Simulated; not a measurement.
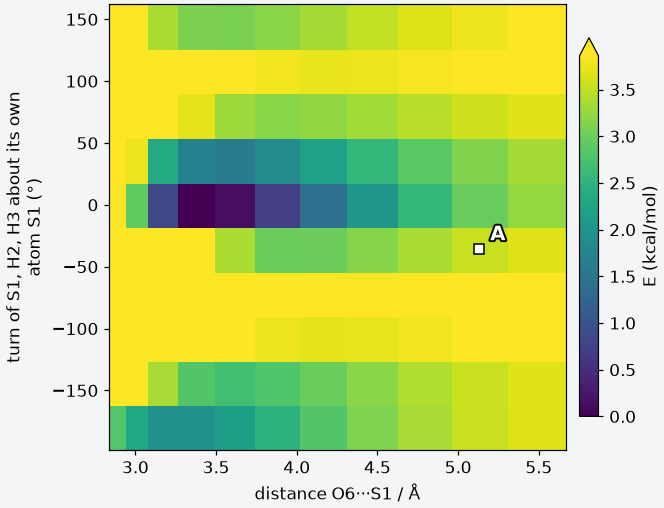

The pair H₂S···CH₂O₂. The turn is about an axis along (0.78, −0.62, 0.05) in the frame of the relaxed pair, normal to the line between the partners. Coordinates scanned: (1) distance O6···S1; (2) turn of S1, H2, H3 about its own atom S1. The scan uses an 11 × 10 grid. Points are written as (first, second). All energies are given in kcal/mol relative to the lowest grid point. Energies and slopes of some neighbouring points disagree (a jump in structure or state, or too coarse a mesh). All numbers below come from RKS PBE0-D4/def2-SVPD.

The picture shows one coloured cell a grid point, one colour for all values above the top of the scale, the point A.

### Is A at rest? If not, where is it pushed?

A, at (5.132 Å, −36°), is not a stationary point. The computed force is 0.44 kcal/mol for each Å towards smaller values of distance O6···S1 and 0.021 kcal/mol for each degree towards larger values of the second coordinate.

Run time: the run behind this (8 atoms in its input) took 12 min of wall time on one thread of Arm Neoverse V1. Launch command: `dft run input.yaml --threads 1 --pin off --max-ram 2560MiB --backend cpu --events-out ev --progress --plain --runs-dir out`. The host was shared, so the time is rough. The program was a development build.
